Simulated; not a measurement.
# From PBEsol to G0W0: AlGaAs2 (zincblende [001] superlattice), part 2 of 3

How far does one-shot GW move the PBEsol gap of AlGaAs2 (zincblende [001] superlattice)?

PBEsol, then G0W0 on it, plane waves, PAW. Known limits of the many-body steps: finite bands, screening cutoff and k mesh; no spin-orbit coupling in G0W0; d shells not analysed.

So far. Step 2 (Relaxing the structure): The program's warnings for this run: band table not solved further.

## Step 3: The PBEsol band structure

Level of this step: DFT, PBEsol, plane waves, PAW.

Levels along a band path and on the mesh show where this functional puts the band edges.

input.yaml reads:

```yaml
crystal:
  lattice:
    - [4.0116188033, 0.0, 0.0]
    - [0.0, 4.011633676, 0.0]
    - [0.0, 0.0, 33.9277027483]
  atoms:
    - { symbol: Ga, position: [0.0, 0.0, 0.0211749876] }
    - { symbol: As, position: [0.5, 0.0, 0.0627182764] }
    - { symbol: Ga, position: [0.5, 0.5, 0.1042460559] }
    - { symbol: As, position: [0.0, 0.5, 0.1457872286] }
    - { symbol: Ga, position: [0.0, 0.0, 0.187333534] }
    - { symbol: As, position: [0.5, 0.0, 0.2288788013] }
    - { symbol: Ga, position: [0.5, 0.5, 0.270423839] }
    - { symbol: As, position: [0.0, 0.5, 0.3119703057] }
    - { symbol: Ga, position: [0.0, 0.0, 0.3535113197] }
    - { symbol: As, position: [0.5, 0.0, 0.3950395134] }
    - { symbol: Ga, position: [0.5, 0.5, 0.4365828825] }
    - { symbol: As, position: [0.0, 0.5, 0.4782742975] }
    - { symbol: Al, position: [0.0, 0.0, 0.5199271283] }
    - { symbol: As, position: [0.5, 0.0, 0.5617091326] }
    - { symbol: Al, position: [0.5, 0.5, 0.603501562] }
    - { symbol: As, position: [0.0, 0.5, 0.6452984153] }
    - { symbol: Al, position: [0.0, 0.0, 0.6870879323] }
    - { symbol: As, position: [0.5, 0.0, 0.7288794014] }
    - { symbol: Al, position: [0.5, 0.5, 0.7706706768] }
    - { symbol: As, position: [0.0, 0.5, 0.8124604153] }
    - { symbol: Al, position: [0.0, 0.0, 0.8542570572] }
    - { symbol: As, position: [0.5, 0.0, 0.8960495688] }
    - { symbol: Al, position: [0.5, 0.5, 0.9378311232] }
    - { symbol: As, position: [0.0, 0.5, 0.9794839008] }
kpoints:
  mp_grid: { grid: [6, 6, 2] }
  band_path:
    path:
      - [[0.0, 0.0, 0.0], [0.5, 0.0, 0.0], [0.5, 0.5, 0.0], [0.0, 0.5, 0.0], [0.0, 0.0, 0.0], [0.0, 0.0, 0.5], [0.5, 0.0, 0.5], [0.5, 0.5, 0.5], [0.0, 0.5, 0.5], [0.0, 0.0, 0.5]]
      - [[0.5, 0.0, 0.0], [0.5, 0.0, 0.5]]
      - [[0.0, 0.5, 0.0], [0.0, 0.5, 0.5]]
      - [[0.5, 0.5, 0.0], [0.5, 0.5, 0.5]]
    npoints: 10
hamiltonian:
  xc: pbesol
scf:
  occupations: { method: fermi_dirac, width: 0.02 }
  n_extra_bands: 12
output:
  eigenvalues: true
  forces: true
  stress: true
  write_density: true
  write_potential: true
  elf: true
  volumetric_format: npy
```

On the command line:

```bash
$ dft run input.yaml --threads 3 --pin off --max-ram 92160MiB --backend cuda --events-out ev --progress --plain --runs-dir out --devices 1 --max-vram 13GiB  # rebuilt from the run's record
```

Numbers of over 12 decimals in the logs are rounded to 6 here.

Log:

```text
Warning: the atoms were moved onto the symmetric positions of the space group found under crystal.symmetry.tolerance 1.0e-5 (fractional; no operation is sought that the atoms, as they stand in a round, miss by more than twice it, and no atom is moved by as much as it), and the run uses the moved positions. Before a round's move an operation carried an atom to 2.51e-5 Å from where it should land, the largest such dist [...]
[...]
GPUs: using 1 of 1 available (devices: 1).
[...]
GPU FFT provider: cuFFT
GPU libraries: cuBLAS 13.8.2, cuFFT 12.4.0, cuSOLVER 12.3.4
Crystal: 24 atoms, lattice volume = 546.003 Å³
Basis set: ecut = 420 eV, 10617 PW (Γ), exchange–correlation on 54×54×480 points (8 copies of the dense FFT grid, shifted against one another)
Bands: 150, of which v1, the nominal top of the filled ones, is band 138 counted from 1 (137 counted from 0)
Symmetry: 8 space group operations
[...]
k-points: 20 of 72
[...]
GPU buffer pool allocated for 174960 grid points (all kernels)
[...]
SCF iter   1: F=—  HF=-83371.760638 eV  |F-HF|=—  |Δ(HF+E_count)|=         —  Δρ=2.96e-3  dr2=8.91e-2  ethr=1.77e-3  ⟨swp⟩=6.2  Hψ=11488  notcnv=0
[...]
SCF iter   9: F=-83371.729050 eV  HF=-83371.729050 eV  |F-HF|=3.04e-9  |Δ(HF+E_count)|=   9.61e-8  Δρ=1.33e-6  dr2=2.10e-8  ethr=3.62e-11  ⟨swp⟩=14.0  Hψ=26776  notcnv=0
SCF 1 converged in 9 iterations: F = -83371.729050 eV  dr2 = 2.10e-8
[...]
NSCF: frozen V_eff on 124 k-points
SCF converged after 9 iterations
Free energy (F): -83371.729050 eV
[...]
Internal energy: -83371.729050 eV  (E = F + TS)
E sigma→0 (E₀):  -83371.729050 eV
Fermi energy:    7.674631 eV
[...]
--- Forces (eV/Å), atoms counted from 1 ---
  atom   1  Ga    -0.00000000     0.00000000    -0.00027738
  atom   2  As     0.00000000     0.00000000    -0.00047305
  atom   3  Ga     0.00000000     0.00000000     0.00018523
  atom   4  As     0.00000000     0.00000000    -0.00008888
  atom   5  Ga    -0.00000000     0.00000000     0.00004660
  atom   6  As    -0.00000000     0.00000000     0.00000000
  atom   7  Ga    -0.00000000     0.00000000    -0.00004660
  atom   8  As     0.00000000     0.00000000     0.00008888
  atom   9  Ga    -0.00000000     0.00000000    -0.00018523
  atom  10  As     0.00000000     0.00000000     0.00047305
  atom  11  Ga     0.00000000     0.00000000     0.00027738
  atom  12  As     0.00000000     0.00000000     0.00014630
  atom  13  Al    -0.00000000     0.00000000    -0.00024120
  atom  14  As     0.00000000     0.00000000     0.00075187
  atom  15  Al     0.00000000     0.00000000    -0.00023661
  atom  16  As     0.00000000     0.00000000     0.00008964
  atom  17  Al     0.00000000     0.00000000    -0.00001657
  atom  18  As    -0.00000000     0.00000000     0.00000000
  atom  19  Al     0.00000000     0.00000000     0.00001657
  atom  20  As     0.00000000     0.00000000    -0.00008964
  atom  21  Al     0.00000000     0.00000000     0.00023661
  atom  22  As     0.00000000     0.00000000    -0.00075187
  atom  23  Al     0.00000000     0.00000000     0.00024120
  atom  24  As     0.00000000     0.00000000    -0.00014630
  max |Σ_I F_I| component: 2.17e-18 eV/Å
--- Stress (GPa, compression-positive) ---
        0.008664       0.000000      -0.000000
        0.000000       0.008664       0.000000
        0.000000       0.000000       0.004780
  P = ⅓ Tr σ = 0.0074 GPa (0.074 kbar)
--- Band table (eV; the first three rows and the last of 20) ---
  k-point 0: bands = [... 134 lower, 6.8337, 7.1334, 7.1930, 7.1930, 8.1330, 8.2842, 8.4708, 8.6684, ... 8 higher]
  k-point 1: bands = [... 134 lower, 6.9122, 6.9265, 7.1808, 7.1808, 8.2709, 8.2973, 8.5047, 8.6780, ... 8 higher]
  k-point 2: bands = [... 134 lower, 6.8009, 6.8132, 6.8557, 7.0982, 8.7619, 8.9347, 9.0142, 9.0267, ... 8 higher]
  k-point 19: bands = [... 134 lower, 4.6189, 4.6229, 4.6302, 4.6354, 8.3901, 8.4184, 8.7132, 8.7153, ... 8 higher]
```

Wall time 21 s (1 × NVIDIA H100 80GB HBM3 (shared by 6 runs) with 3 threads of AMD EPYC 7R13 (Zen 3), shared host); peak memory 1.7 GiB.

In the SCF lines HF is the Harris–Foulkes energy and dr2 the Hartree energy of the density residual, in eV; the loop may stop once dr2 is under the threshold and the program's other checks hold. Hψ counts applications of the Hamiltonian.

This step gave:

```yaml
pressure: 0.007369 GPa
filled_bands: 138
gap: 0.9400 eV
valence_top_at: Γ
conduction_bottom_at: Γ
least_direct_gap: 0.9400 eV
```

Over mesh and path the gap is 0.940 eV, direct, at k = Γ. The program's warnings for this run: structure snapped to symmetry.

Electronic bands along the path, in eV, zero at the top of the highest nominally filled band:

```csv
point,band 135,band 136,band 137,band 138,band 139,band 140,band 141,band 142
Γ,-0.36,-0.06,0.00,0.00,0.94,1.09,1.28,1.48
X,-1.05,-1.05,-1.03,-1.03,1.25,1.28,1.88,1.89
S,-2.51,-2.51,-2.51,-2.51,1.16,1.18,1.72,1.76
Y,-1.05,-1.05,-1.03,-1.03,1.25,1.28,1.88,1.89
Γ,-0.36,-0.06,0.00,0.00,0.94,1.09,1.28,1.48
Z,-0.28,-0.27,-0.01,-0.01,1.08,1.10,1.31,1.49
U,-1.07,-1.06,-1.03,-1.03,1.30,1.33,1.71,1.71
R,-2.57,-2.57,-2.56,-2.56,1.20,1.23,1.52,1.52
T,-1.07,-1.06,-1.03,-1.03,1.30,1.33,1.71,1.71
Z,-0.28,-0.27,-0.01,-0.01,1.08,1.10,1.31,1.49
jump to X,-1.05,-1.05,-1.03,-1.03,1.25,1.28,1.88,1.89
U,-1.07,-1.06,-1.03,-1.03,1.30,1.33,1.71,1.71
jump to Y,-1.05,-1.05,-1.03,-1.03,1.25,1.28,1.88,1.89
T,-1.07,-1.06,-1.03,-1.03,1.30,1.33,1.71,1.71
jump to S,-2.51,-2.51,-2.51,-2.51,1.16,1.18,1.72,1.76
R,-2.57,-2.57,-2.56,-2.56,1.20,1.23,1.52,1.52
```

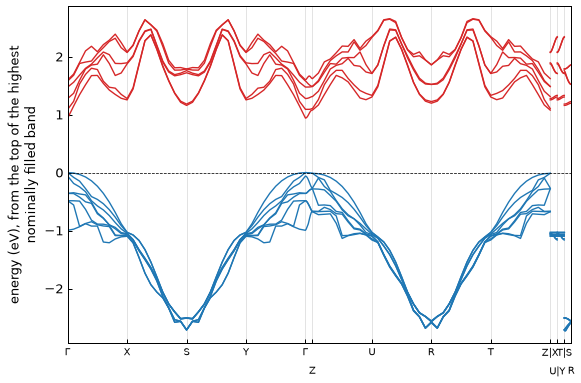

Electronic bands along the path; lines of filled and empty bands in two colours.

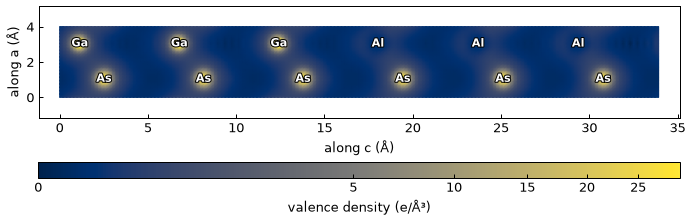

Valence density in the ca plane at fractional y = 0.000, with atoms of Ga and As and Al within 0.2 Å of it. It is the smooth field of the valence electrons, not physical close to the nuclei. The map starts off the cell's origin, so that atoms lie inside it. The colour scale is stretched toward low values.

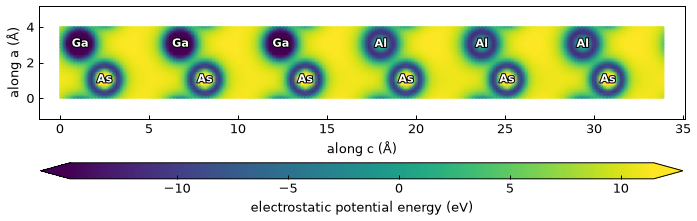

Electrostatic potential energy in the ca plane at fractional y = 0.000, with atoms of Ga and As and Al within 0.2 Å of it. With pseudopotentials it is smooth inside the atoms' cores, unlike the true potential. The map starts off the cell's origin, so that atoms lie inside it.

## Step 4: One-shot GW

G0W0 replaces the xc potential by a self-energy built once from the orbitals of the start. Levels are corrected in the window of bands that the input names, at points of the mesh.

This step: G0W0 on PBEsol, plane waves, PAW.

input.yaml, the sections that differ from step 3:

```yaml
kpoints:
  mp_grid: { grid: [4, 4, 1] }
scf:
  occupations: { method: fixed }
gw:
  n_empty_bands: 1629
  ecut_chi: 120.0
  qp_bands: [v4, c4]
  qp_kpoints: band_edges
  screening: { model: contour_deformation }
# crystal, hamiltonian: as in step 3
# output: removed
```

Log:

```text
[...]
GPUs: using 1 of 1 available (devices: 1).
[...]
GPU FFT provider: cuFFT
GPU libraries: cuBLAS 13.8.2, cuFFT 12.4.0, cuSOLVER 12.3.4
Crystal: 24 atoms, lattice volume = 546.003 Å³
Basis set: ecut = 420 eV, 10617 PW (Γ)
Bands: 166, of which v1, the nominal top of the filled ones, is band 138 counted from 1 (137 counted from 0)
Symmetry: 8 space group operations
[...]
k-points: 6 of 16
[...]
GPU buffer pool allocated for 174960 grid points (all kernels)
[...]
SCF iter   1: F=—  HF=-83371.247510 eV  |F-HF|=—  |Δ(HF+E_count)|=         —  Δρ=2.60e-3  dr2=6.27e-2  ethr=1.77e-3  ⟨swp⟩=4.5  Hψ=3091  notcnv=0  defer=143
[...]
SCF iter   8: F=-83371.220486 eV  HF=-83371.220486 eV  |F-HF|=1.36e-8  |Δ(HF+E_count)|=   1.21e-6  Δρ=3.40e-6  dr2=5.47e-8  ethr=3.62e-11  ⟨swp⟩=10.2  Hψ=5038  notcnv=0
SCF 1 converged in 8 iterations: F = -83371.220486 eV  dr2 = 5.47e-8
[...]
the band table was solved once the SCF had ended and its energy, with any forces and stress, was formed, with the checks that follow a solve (3498 applications of the Hamiltonian). They found nothing against the state; the energy, forces and stress were not computed again (output.eigenvalues in the input reference)
[...]
G₀W₀ screening: q 1/6
[... further progress lines ...]
[...]
SCF converged after 8 iterations
Free energy (F): -83371.220486 eV
[...]
Internal energy: -83371.220486 eV  (E = F + TS)
E sigma→0 (E₀):  -83371.220486 eV
Fermi energy:    7.215206 eV
[...]
--- Band table (eV; the first three rows and the last of 6) ---
  k-point 0: bands = [... 134 lower, 6.8495, 7.1447, 7.2152, 7.2152, 8.1435, 8.2790, 8.4702, 8.6806, ... 24 higher]
  k-point 1: bands = [... 134 lower, 6.5151, 6.6237, 6.7467, 6.9804, 8.8825, 8.9844, 9.0619, 9.1804, ... 24 higher]
  k-point 2: bands = [... 134 lower, 6.1524, 6.1571, 6.1845, 6.1862, 8.4598, 8.4831, 9.0798, 9.0963, ... 24 higher]
  k-point 5: bands = [... 134 lower, 4.6888, 4.6915, 4.6964, 4.6964, 8.3489, 8.3725, 8.9157, 8.9543, ... 24 higher]
--- G₀W₀: contour deformation, 7 samples at zero and on the imaginary axis and 1 off it, 16 q-points, 1629 empty bands' worth ---
  eigenvalues of the whole cell's RPA ε∞ on this k-mesh (on a slab, of 1 + 4πα/V) = 13.7459, 18.9130, 18.9130; static W/v taken at q = 0 is 0.047932
  gw.qp_kpoints: band_edges: 4 of 6 stored k-points solved, in 1 pass; an edge of the gap read off the rows below is read off those points alone
    valence top: of the k-points left out ik 3 came nearest to being solved in a further pass, in band 138 (counted from 1, as in the quasiparticle table): it holds the edge there only if its correction is more favourable than any solved in that band by at least 1.049 eV; those differ by 0.099 eV
    conduction bottom: of the k-points left out ik 3 came nearest to being solved in a further pass, in band 139 (counted from 1, as in the quasiparticle table): it holds the edge there only if its correction is more favourable than any solved in that band by at least 0.986 eV; those differ by 0.270 eV
    ik  band        ε_KS         Σx   Σc(E_QP)       V_xc       Z   E_QP_lin       E_QP  E_QP is
     0   135      6.8495   -16.2085     1.2328   -14.4920  0.7595     6.3582     6.3657  root
     0   136      7.1447   -15.9485     0.7087   -14.8103  0.7667     6.7113     6.7152  root
     0   137      7.2152   -16.6625     1.1151   -15.0853  0.7635     6.7480     6.7532  root
     0   138      7.2152   -16.6625     1.1151   -15.0853  0.7635     6.7480     6.7532  root
     0   139      8.1435   -10.8944    -3.4878   -14.7397  0.7772     8.5035     8.5011  root
     0   140      8.2790    -6.0797    -3.7480    -9.9653  0.7788     8.4169     8.4165  root
     0   141      8.4702    -6.0716    -3.7899    -9.9700  0.7776     8.5788     8.5785  root
     0   142      8.6806    -6.8522    -3.8021   -10.7323  0.7810     8.7587     8.7585  root
     1   135      6.5151   -15.8716     1.0636   -14.3561  0.7608     6.0580     6.0632  root
     1   136      6.6237   -15.9344     1.3601   -14.0362  0.7582     6.0773     6.0856  root
     1   137      6.7467   -16.3397     1.3074   -14.5413  0.7585     6.2486     6.2556  root
     1   138      6.9804   -16.6399     1.2254   -14.9446  0.7612     6.5047     6.5104  root
     1   139      8.8825    -9.7063    -3.7513   -13.7374  0.7740     9.1638     9.1622  root
     1   140      8.9844    -9.4622    -3.7803   -13.5059  0.7738     9.2492     9.2478  root
     1   141      9.0619    -6.4228    -3.9167   -10.4986  0.7748     9.2216     9.2211  root
     1   142      9.1804    -8.7685    -3.8853   -12.9061  0.7711     9.4342     9.4327  root
     2   135      6.1524   -16.3125     1.5351   -14.2806  0.7532     5.6480     5.6556  root
     2   136      6.1571   -15.8239     1.2817   -14.0419  0.7573     5.6500     5.6568  root
     2   137      6.1845   -16.3392     1.5316   -14.3146  0.7536     5.6844     5.6916  root
     2   138      6.1862   -16.3552     1.5314   -14.3306  0.7537     5.6859     5.6932  root
     2   139      8.4598    -9.5393    -3.6678   -13.4745  0.7771     8.7286     8.7272  root
     2   140      8.4831    -9.5337    -3.6661   -13.4671  0.7770     8.7518     8.7504  root
     2   141      9.0798    -9.4886    -3.8266   -13.5702  0.7691     9.3376     9.3349  root
     2   142      9.0963    -9.4454    -3.8267   -13.5294  0.7694     9.3561     9.3536  root
     5   135      4.6888   -15.3730     1.9516   -12.8641  0.7357     4.1200     4.1316  root
     5   136      4.6915   -15.3880     1.9500   -12.8873  0.7353     4.1294     4.1408  root
     5   137      4.6964   -15.3946     1.9478   -12.8861  0.7367     4.1244     4.1358  root
     5   138      4.6964   -15.3946     1.9478   -12.8861  0.7367     4.1244     4.1358  root
     5   139      8.3489    -5.8271    -3.6459    -9.5604  0.7821     8.4365     8.4363  root
     5   140      8.3725    -5.8578    -3.6479    -9.5921  0.7821     8.4591     8.4589  root
     5   141      8.9157    -6.2470    -3.7646   -10.0963  0.7763     9.0004     9.0002  root
     5   142      8.9543    -6.3177    -3.7698   -10.1708  0.7767     9.0378     9.0375  root
```

Wall time 2.9 min (1 × NVIDIA H100 80GB HBM3 (shared by 6 runs) with 3 threads); peak memory 6.1 GiB.

Numbers from this step:

- bands summed: 1767
- RPA ε∞ on this mesh (eigenvalues): 13.75, 18.91, 18.91
- plane waves in the screening matrix: 1609
- q-points in the mesh: 16
- G0W0 gap over the corrected points: 1.663 eV
- k of the valence top: 0, 0, 0
- k of the conduction bottom: 0, 0, 0
- starting gap on the mesh: 0.9283 eV
- Z at the valence top: 0.7635
- Z at the conduction bottom: 0.7788
- least direct G0W0 gap over the corrected points: 1.663 eV

Over 4 of 6 irreducible mesh points the G0W0 gap is 1.663 eV, direct, at k = Γ. The PBEsol gap of this run on the mesh is 0.928 eV. Other states bound it: the two that bound the G0W0 gap lie 1.064 eV apart in PBEsol, so state for state the correction is 1.663 − 1.064 = +0.599 eV, while gap against gap it is 1.663 − 0.928 = +0.735 eV. The start of this run differs from the step before in mesh (6×6×2 and 4×4×1). The program's warnings for this run: structure snapped to symmetry.

Labels follow the order of the start: v1 is the top filled band, c1 the lowest empty one; levels that stay degenerate share a row, the window can cut a multiplet, doubted levels are not marked in this list, bands outside the window were not corrected, and the list may be a part of the corrected levels. The levels before and after the correction (eV, zero at the valence-band top of each column):

```csv
,conduction bottom,valence top
Kohn-Sham,0.93,0.00
G0W0,1.66,0.00
```

```csv
,level,occupation,energy (eV)
Kohn-Sham,Γ v4,2,-0.366
Kohn-Sham,Γ v3,2,-0.070
Kohn-Sham,Γ v2-v1,2,0.000
Kohn-Sham,Γ c1,0,0.928
Kohn-Sham,Γ c2,0,1.064
Kohn-Sham,Γ c3,0,1.255
Kohn-Sham,Γ c4,0,1.465
G0W0,Γ v4,2,-0.387
G0W0,Γ v3,2,-0.038
G0W0,Γ v2-v1,2,0.000
G0W0,Γ c1,0,1.748
G0W0,Γ c2,0,1.663
G0W0,Γ c3,0,1.825
G0W0,Γ c4,0,2.005
```

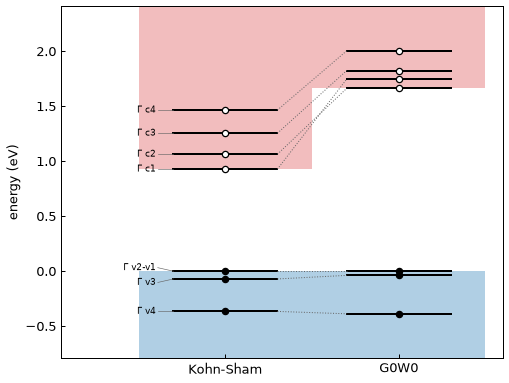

Levels before and after the correction. Shaded: valence and conduction bands. Filled marks are occupied levels, open marks empty ones.

The parts of the quasiparticle energy for the two states that bound the G0W0 gap, in eV on the run's own scale (QP = start + Σx + Σc − Vxc, with Σc at the quasiparticle energy):

```csv
edge,k,band,start,Σx,Σc,Vxc,Z,QP
valence top,Γ,137,7.215,−16.663,1.115,−15.085,0.763,6.753
conduction bottom,Γ,140,8.279,−6.080,−3.748,−9.965,0.779,8.416
```

[end of part 2 of 3]

[Paths, hosts, dates, memory and timing lines, banners, echoed tables and standing remarks are left out of the program output.]

[Logs are printed without paths, hosts, clocks, repeated set-up lines and the standing remarks that a program may print on its own settings, such as how far it seeks lower states.]

[Runs of the session that timed out or met a known fault of the program may be left out.]

[Cells called generated may have been cut or substituted from an entry of the Crystallography Open Database or the Materials Project.]

[Hosts, paths, dates, database ids (printed as entryN), source tags and the programs' standing remarks are cut or masked in the printed files.]

[Where an RPA ε∞ is given, it is that of the G0W0 mesh and is not shown converged in it. Names of k-points follow the symmetry that the program found, which can be lower than the space group named. Band edges on a path are those of the sampled points; other points can move an edge, and change direct to indirect where valleys lie close.]

[Hybrid gaps are those of their k-mesh and are not shown converged in it.]
